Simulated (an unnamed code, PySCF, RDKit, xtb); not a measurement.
# CH9AlSi2: from the formula to a structure, part 3 of 3

Given the formula CH9AlSi2 and nothing else, which arrangement of the atoms is the most stable in the gas at 298.15 K, and what are its properties?

xtb, the unnamed code and PySCF; isolated molecules. Earlier steps stand in the parts before.

### 14 Frequencies after a tight-binding relaxation (GFN2-xTB)

Input file start.xyz:

```xyz
13
c611a
C     -1.456174    -0.111802    -0.336341
Al    -1.159414    -2.025733    -0.047956
Si    -0.842570     0.915939     1.115597
Si    -0.709772     0.470069    -1.962802
H     -2.410418    -2.999823     0.048821
H      0.325762    -2.574904     0.083653
H     -2.553699     0.031229    -0.403817
H      0.646052     0.825316     1.218145
H     -1.219883     2.357432     0.977536
H     -1.420513     0.415061     2.405167
H      0.781645     0.386394    -1.904238
H     -1.092468     1.881963    -2.278171
H     -1.170918    -0.391693    -3.099925
```

Run with:

```sh
$ xtb start.xyz --gfn 2 --ohess tight
```

The log of the run, shortened:

```text
[...]
         ::                     SUMMARY                     ::
         :::::::::::::::::::::::::::::::::::::::::::::::::::::
         :: total energy             -11.230331509582 Eh    ::
         :: gradient norm              0.000078921912 Eh/a0 ::
         :: HOMO-LUMO gap              4.019508014690 eV    ::
         ::.................................................::
         :: SCC energy               -11.343594389371 Eh    ::
         :: -> isotropic ES            0.049066581271 Eh    ::
         :: -> anisotropic ES          0.008905517883 Eh    ::
         :: -> anisotropic XC         -0.002962716961 Eh    ::
         :: -> dispersion             -0.009816739322 Eh    ::
         :: repulsion energy           0.113262879790 Eh    ::
         :: add. restraining           0.000000000000 Eh    ::
         :: total charge              -0.000000000000 e     ::
         :::::::::::::::::::::::::::::::::::::::::::::::::::::
[...]
          | TOTAL ENERGY              -11.230331509581 Eh   |
          | TOTAL ENTHALPY            -11.145280291631 Eh   |
          | TOTAL FREE ENERGY         -11.191426164235 Eh   |
          | GRADIENT NORM               0.000078917070 Eh/α |
[...]
```

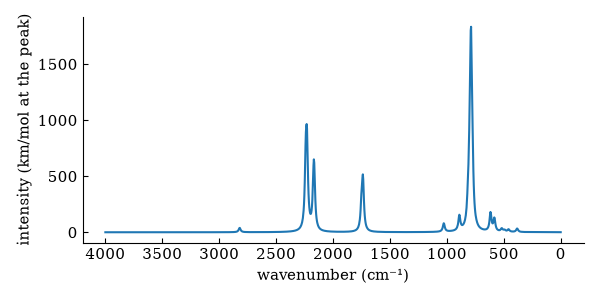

Harmonic infrared spectrum, unscaled, lines broadened by 10 cm⁻¹.

### 15 Electronic excitations (TD-CAM-B3LYP/def2-SVPD)

An in-house driver calls PySCF's response routines at TD-CAM-B3LYP/def2-SVPD; it has no typed input.

The log of the run:

```text
coarse grid: 11544 points
cycle   1  E = -864.4613626121  dE = -2.169e-01  |g| = 3.517e-01  |ddm| = 3.677e+00
cycle   2  E = -864.4699809587  dE = -8.618e-03  |g| = 3.092e-01  |ddm| = 8.081e-01
cycle   3  E = -864.4955187234  dE = -2.554e-02  |g| = 5.308e-02  |ddm| = 3.933e-01
cycle   4  E = -864.4964135760  dE = -8.949e-04  |g| = 8.605e-03  |ddm| = 1.162e-01
cycle   5  E = -864.4964417687  dE = -2.819e-05  |g| = 1.139e-03  |ddm| = 2.524e-02
cycle   6  E = -864.4964423165  dE = -5.478e-07  |g| = 3.291e-04  |ddm| = 3.592e-03
final grid: 95304 points
cycle   7  E = -864.6128992502  dE = -6.132e-06  |g| = 1.410e-03  |ddm| = 2.566e-02
cycle   8  E = -864.6128991566  dE =  9.353e-08  |g| = 1.545e-03  |ddm| = 4.185e-03
cycle   9  E = -864.6128998019  dE = -6.453e-07  |g| = 7.770e-05  |ddm| = 1.717e-03
cycle  10  E = -864.6128998044  dE = -2.509e-09  |g| = 1.371e-05  |ddm| = 2.795e-04
cycle  11  E = -864.6128998046  dE = -1.323e-10  |g| = 3.529e-06  |ddm| = 6.176e-05
converged SCF energy = -864.6128998046

Static polarisability (au): isotropic 95.736, principal 85.035 99.390 102.782

Singlet excitations
state   eV       nm        f      main configurations
  1   5.2812    234.8   0.00020   H->L 0.95
  2   5.5237    224.5   0.00015   H-1->L 0.98
  3   6.4933    190.9   0.00536   H-2->L 0.95
  4   7.0792    175.1   0.04417   H->L+1 0.83, H->L+2 0.12
  5   7.2249    171.6   0.00089   H-3->L 0.92
  6   7.6111    162.9   0.01140   H->L+3 0.80
  7   7.7277    160.4   0.00057   H-4->L 0.67, H-5->L 0.20
  8   7.8279    158.4   0.07094   H->L+2 0.34, H->L+6 0.24, H->L+4 0.22

Triplet excitations (Tamm-Dancoff, eV): 4.9474 5.0441 6.2385
```

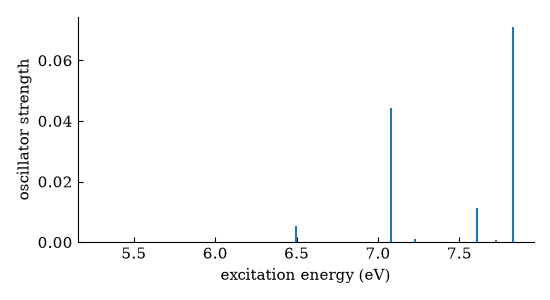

Vertical excitations as sticks.

The roots found:

```
excited state  energy (eV)  strength
            1        5.281    0.0002
            2        5.524    0.0001
            3        6.493    0.0054
            4        7.079    0.0442
            5        7.225    0.0009
            6        7.611    0.0114
            7        7.728    0.0006
            8        7.828    0.0709
```

### 16 NMR shieldings (GIAO PBE0/pcSseg-1)

An in-house driver calls PySCF's response routines at GIAO PBE0/pcSseg-1; it has no typed input.

The log of the run:

```text
coarse grid: 11544 points
cycle   1  E = -864.4025413475  dE = -2.032e-01  |g| = 3.945e-01  |ddm| = 3.130e+00
cycle   2  E = -864.3749978488  dE =  2.754e-02  |g| = 4.897e-01  |ddm| = 7.170e-01
cycle   3  E = -864.4404573186  dE = -6.546e-02  |g| = 6.019e-02  |ddm| = 5.040e-01
cycle   4  E = -864.4415833372  dE = -1.126e-03  |g| = 9.406e-03  |ddm| = 8.808e-02
cycle   5  E = -864.4416005096  dE = -1.717e-05  |g| = 1.305e-03  |ddm| = 1.309e-02
cycle   6  E = -864.4416010335  dE = -5.239e-07  |g| = 3.246e-04  |ddm| = 2.482e-03
final grid: 95304 points
cycle   7  E = -864.4635540619  dE = -6.499e-06  |g| = 4.107e-03  |ddm| = 1.193e-02
cycle   8  E = -864.4635487099  dE =  5.352e-06  |g| = 5.968e-03  |ddm| = 9.058e-03
cycle   9  E = -864.4635584575  dE = -9.748e-06  |g| = 2.240e-04  |ddm| = 5.513e-03
cycle  10  E = -864.4635584650  dE = -7.479e-09  |g| = 2.780e-05  |ddm| = 2.199e-04
cycle  11  E = -864.4635584651  dE = -1.528e-10  |g| = 9.800e-06  |ddm| = 4.222e-05
converged SCF energy = -864.4635584651

GIAO shielding tensors (ppm)
atom      isotropic    diamagn.    paramagn.     s11        s22        s33       span
  0 C      196.952     260.677     -63.725    178.214    201.798    210.844     32.630
  1 Al     285.502     795.567    -510.065    225.224    254.655    376.626    151.402
  2 Si     427.022     879.825    -452.803    394.962    407.866    478.237     83.275
  3 Si     426.999     879.227    -452.228    394.709    408.283    478.003     83.294
  4 H       25.970      28.490      -2.520     23.610     23.815     30.484      6.874
  5 H       26.117      28.806      -2.690     24.063     24.170     30.116      6.053
  6 H       31.485      30.637       0.847     26.972     28.072     39.409     12.437
  7 H       27.182      29.596      -2.415     24.022     25.469     32.054      8.033
  8 H       27.088      28.975      -1.887     23.753     24.980     32.531      8.778
  9 H       27.150      29.047      -1.897     23.328     25.225     32.897      9.569
 10 H       27.181      29.034      -1.852     24.022     25.473     32.049      8.027
 11 H       27.087      28.428      -1.341     23.751     24.974     32.537      8.786
 12 H       27.154      28.410      -1.257     23.331     25.233     32.896      9.565
```

Isotropic shieldings, averaged over atoms that the bond graph makes equivalent (absolute, not shifts):

```
                     atoms  shielding (ppm)
                        C1            197.0
                       Al2            285.5
                  Si3, Si4            427.0
                    H5, H6            26.04
                        H7            31.48
H8, H9, H10, H11, H12, H13            27.14
```

### 17 The cation at the same geometry (PBE0/def2-TZVPD)

Input file input.yaml:

```yaml
crystal:
  periodic: [false, false, false]
  atoms:
    - {symbol: C, position_ang: [-1.456174, -0.111802, -0.336341]}
    - {symbol: Al, position_ang: [-1.159414, -2.025733, -0.047956]}
    - {symbol: Si, position_ang: [-0.842570, 0.915939, 1.115597]}
    - {symbol: Si, position_ang: [-0.709772, 0.470069, -1.962802]}
    - {symbol: H, position_ang: [-2.410418, -2.999823, 0.048821]}
    - {symbol: H, position_ang: [0.325762, -2.574904, 0.083653]}
    - {symbol: H, position_ang: [-2.553699, 0.031229, -0.403817]}
    - {symbol: H, position_ang: [0.646052, 0.825316, 1.218145]}
    - {symbol: H, position_ang: [-1.219883, 2.357432, 0.977536]}
    - {symbol: H, position_ang: [-1.420513, 0.415061, 2.405167]}
    - {symbol: H, position_ang: [0.781645, 0.386394, -1.904238]}
    - {symbol: H, position_ang: [-1.092468, 1.881963, -2.278171]}
    - {symbol: H, position_ang: [-1.170918, -0.391693, -3.099925]}
basis:
  gaussian:
    orbitals: def2-TZVPD
total_charge: 1
magnetization:
  spin_polarized: true
  initial_magnetization: 1
hamiltonian:
  xc: pbe0
```

Run with:

```sh
$ dft run input.yaml --threads 2 --pin off --max-ram 4350MiB --events-out events.jsonl --progress --plain --runs-dir runs
```

The log of the run, shortened:

```text
Warning: RAYON_NUM_THREADS=2 ignored (pool sized by the plan → 2); use --threads N
[... 2 set-up lines as earlier in the session ...]
[...]
1519 factors; their error is unknown
[...]
mean field -23515.55456208 eV, -864.1806907410 hartree, gradient 1.3e-5 eV, S^2 0.758695; 4 other end points of the search recorded, 0 dependent functions left out
reference -23515.55460482 eV, -864.1806923117 hartree; 28, 27 occupied and 219, 220 virtual orbitals, 1519 factors
Total energy: -23515.55460482 eV, -864.1806923117 hartree
```

Run time: 23 s. Hardware: 2 threads of Arm Neoverse V2, shared host; peak memory 0.97 GiB.

Difference from the parent: 9.78 eV.

### 18 The anion at the same geometry (PBE0/def2-TZVPD)

Changes to input.yaml since step 17:

```diff
@@ -19,3 +19,3 @@
     orbitals: def2-TZVPD
-total_charge: 1
+total_charge: -1
 magnetization:
@@ -24,2 +24,4 @@
 hamiltonian:
-  xc: pbe0
+  xc: {name: PBE0}
+scf:
+  lower_state_search: "off"
```

Run with:

```sh
$ dft run input.yaml --threads 2 --pin off --max-ram 4350MiB --events-out events.jsonl --progress --plain --runs-dir runs
```

The log of the run, shortened:

```text
Warning: RAYON_NUM_THREADS=2 ignored (pool sized by the plan → 2); use --threads N
[... 2 set-up lines as earlier in the session ...]
[...]
1519 factors; their error is unknown
[...]
mean field -23525.64566498 eV, -864.5515319328 hartree, gradient 3.7e-6 eV, S^2 0.755197; 0 other end points of the search recorded, 0 dependent functions left out
reference -23525.64573071 eV, -864.5515343482 hartree; 29, 28 occupied and 218, 219 virtual orbitals, 1519 factors
Total energy: -23525.64573071 eV, -864.5515343482 hartree
Checks for a lower state left out: stability, starts, cluster_reference, orbital_swaps, neighbouring_geometries, increment
```

It took 8.4 s on 2 threads of Arm Neoverse V2, shared host; peak memory 0.85 GiB.

Parent less the species with the added electron: 0.31 eV.

### 19 The triplet at the same geometry (PBE0/def2-TZVPD)

Changes to input.yaml since step 18:

```diff
@@ -19,9 +19,6 @@
     orbitals: def2-TZVPD
-total_charge: -1
 magnetization:
   spin_polarized: true
-  initial_magnetization: 1
+  initial_magnetization: 2
 hamiltonian:
   xc: {name: PBE0}
-scf:
-  lower_state_search: "off"
```

Run with:

```sh
$ dft run input.yaml --threads 2 --pin off --max-ram 4350MiB --events-out events.jsonl --progress --plain --runs-dir runs
```

The log of the run, shortened:

```text
Warning: RAYON_NUM_THREADS=2 ignored (pool sized by the plan → 2); use --threads N
[... 2 set-up lines as earlier in the session ...]
[...]
1519 factors; their error is unknown
[...]
mean field -23520.62542634 eV, -864.3670415654 hartree, gradient 5.7e-6 eV, S^2 2.007858; 5 other end points of the search recorded, 0 dependent functions left out
reference -23520.62548249 eV, -864.3670436291 hartree; 29, 27 occupied and 218, 220 virtual orbitals, 1519 factors
Total energy: -23520.62548249 eV, -864.3670436291 hartree
```

It took 39 s on 2 threads of Arm Neoverse V2, shared host; peak memory 1.3 GiB.

It lies 4.71 eV above the singlet.

### 20 Results

This closing draws on all 3 parts.

```
                                                     quantity                                                                     value
                                       lowest structure found                                     [AlH2][CH]([SiH3])[SiH3], singlet, Cs
                                                next finalist                 [SiH3][CH2][AlH][SiH3], singlet, 2.4 kcal/mol higher in G
                    share at equilibrium, among the finalists                                                                    98.3 %
                                                       funnel  41 starts, 38 minima at GFN2-xTB, 19 screening runs, 6 relaxed, 4 ranked
harmonic wavenumbers, lowest and highest (r2SCAN-D4/def2-SVP)                                                          41 and 3039 cm⁻¹
                          rotational constants, same geometry                                            0.09496, 0.09266, 0.05126 cm⁻¹
                              dipole moment (PBE0/def2-TZVPD)                                                                    0.75 D
                                HOMO energy (PBE0/def2-TZVPD)                                                                  -8.06 eV
                                LUMO energy (PBE0/def2-TZVPD)                                                                  -1.67 eV
                              HOMO–LUMO gap (PBE0/def2-TZVPD)                                                                   6.39 eV
                   lowest excitation (TD-CAM-B3LYP/def2-SVPD)                                                       5.28 eV (f = 0.000)
                 strongest of the states computed, same level                                                       7.83 eV (f = 0.071)
          lowest triplet excitation, same level, Tamm-Dancoff                                                                   4.95 eV
                                   vertical ionisation energy                                                                   9.78 eV
                                   vertical electron affinity                                                                   0.31 eV
                                vertical triplet less singlet                                                                  +4.71 eV
```

What this shows: The search ends on `[AlH2][CH]([SiH3])[SiH3]`. The margin, 2.4 kcal/mol, is modest. r2SCAN-D4/def2-SVP, r2SCAN-D4/def2-SVP, relaxed, HF/def2-SVP and MP2/def2-SVP already put its bonding pattern lowest among the structures in one piece; GFN2-xTB favours the singlet [AlH3][SiH][CH2][SiH3] ‡ (c008a, not a finalist); HF/STO-3G favours the singlet [SiH3][CH2][AlH][SiH3]. 21 minima inside the window were never screened. Lowest found is not proven lowest: the search is finite, and each finalist counts with one conformer. Patterns outside the rules of the enumeration were met only by chance. The lowest isomer need not be the one that is made and kept in a bottle, which depends on barriers.

‡ marks the bonded skeleton alone, with all bonds drawn single: no Lewis structure was assigned that passes a check against the bond lengths.
